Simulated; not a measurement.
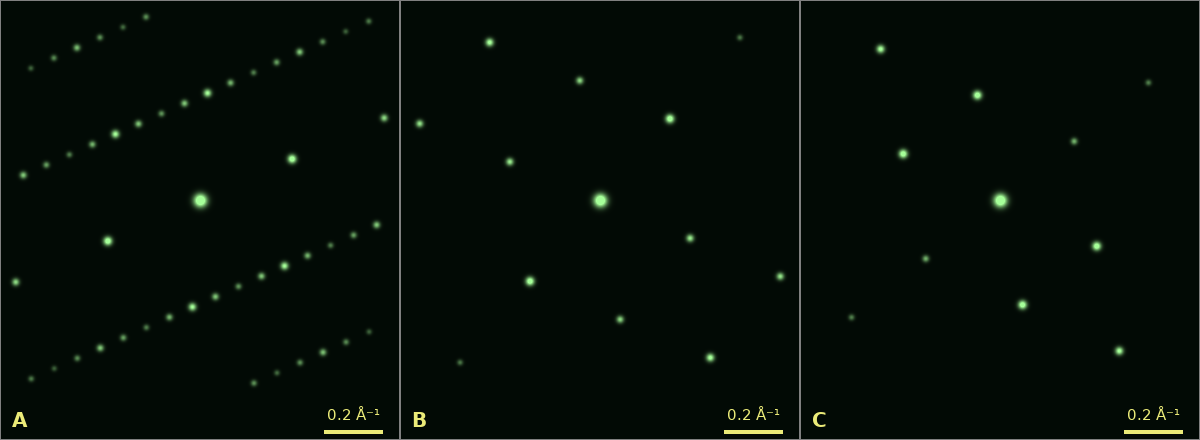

Simulated selected-area electron diffraction patterns (200 kV, kinematic approximation, thin crystal, B = 0.5 Å² for all atoms).

All three come from Cm, space group P6_3/mmc (No. 194), a = 3.487 Å, c = 11.334 Å (hexagonal axes). Structure: the geometry relaxed at fixed volume with DFT PBE, spin-orbit coupling, plane waves, PAW.

```cif
data_structure
_symmetry_space_group_name_H-M 'P6_3/mmc'
_symmetry_Int_Tables_number 194
_cell_length_a 3.4873
_cell_length_b 3.4873
_cell_length_c 11.3335
_cell_angle_alpha 90.000
_cell_angle_beta 90.000
_cell_angle_gamma 120.000
_cell_volume 119.36
loop_
_atom_site_label
_atom_site_type_symbol
_atom_site_symmetry_multiplicity
_atom_site_Wyckoff_symbol
_atom_site_fract_x
_atom_site_fract_y
_atom_site_fract_z
_atom_site_occupancy
Cm1 Cm 2 a 0.00000 0.00000 0.00000 1
Cm2 Cm 2 c 0.33333 0.66667 0.25000 1
```

Assign the zone axes [100], [201], [311] to A, B and C.

A is [100]: rectangular net of 0 0 1 (itself extinct) at d = 11.33 Å and 0 1 0 at d = 3.02 Å, at 90.0°. B is [311]: oblique net of 0 1 -1 at d = 2.92 Å and -1 1 2 at d = 2.67 Å, at 72.2°. C is [201]: centred rectangular net of 0 1 0 at d = 3.02 Å and 1 0 -2 at d = 2.67 Å, at 63.8°.

The PBE fixed-volume relaxation with spin-orbit coupling behind this (4 atoms in its input) took 76 s (wall time) on 16 threads of AMD EPYC 9R45 (Zen 5). Launch command: `dft run input.yaml --threads 16 --pin off --max-ram 24576MiB --backend cpu --events-out ev --progress --plain --runs-dir out`. The host was shared, and the program was a development build.
